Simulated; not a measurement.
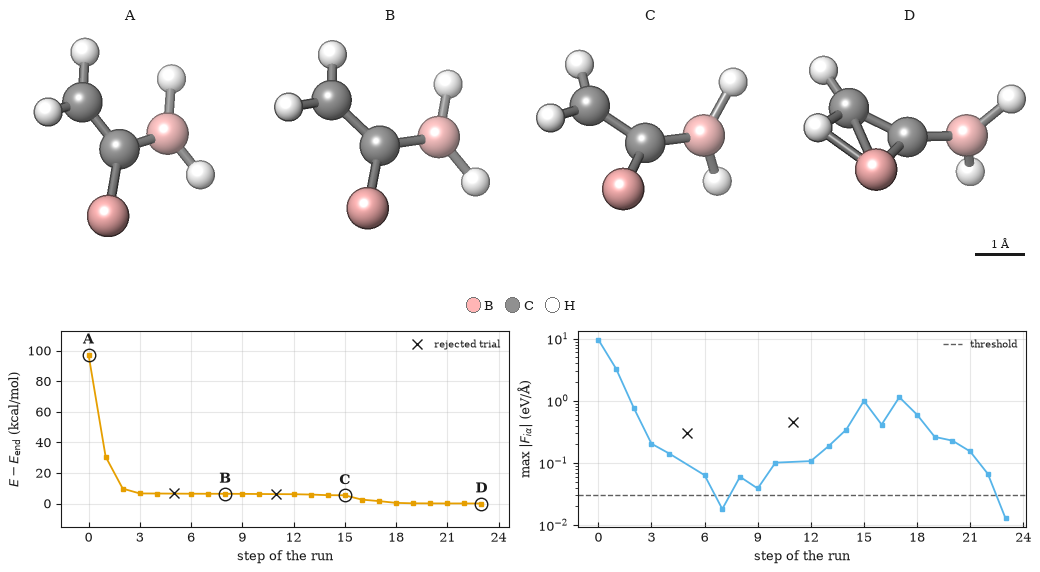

Frames of a relaxation of C2H4B2, marked on the history of the run. A ball-and-stick model, seen at a tilt.



Level of theory: RKS PBE-D4/def2-SVP. Set-up: force threshold 0.03 eV/Å; at most 250 steps.

> What happens along the run?

The atom that moves furthest after the best rigid fit is an H atom (1.49 Å). By element the largest moves are H 1.49 Å, B 1.03 Å, C 0.32 Å. Near-neighbour distances that change, for instance: B–H 2.486 → 1.489 Å, B–C 2.547 → 1.797 Å, B–C 2.047 → 2.681 Å, C–H 0.930 → 1.203 Å. Bond angles that change, for instance: B–C–C 124.4° → 75.5°, C–C–B 106.1° → 139.8°, B–C–B 129.6° → 144.7°. Among other motions, torsion angles change about B–C by about 90°. After 21 accepted moves (23 points after the start) the energy has fallen by 97.4 kcal/mol. The largest force component goes from 9.6 to 0.013 eV/Å. The line search rejected the trial steps at points 5, 11 of the run, counted from 0. The forces were under the threshold at step 7 (counted from 0), but the run went on from there. Cost: 24 s on 2 threads of Arm Neoverse V2 (shared host). From step 0 to 8: H atoms move most (0.47 Å), energy −91.1 kcal/mol. From step 8 to 15: H atoms move most (0.68 Å), energy −0.97 kcal/mol. From step 15 to 23: an H atom moves most (0.55 Å), energy −5.38 kcal/mol.
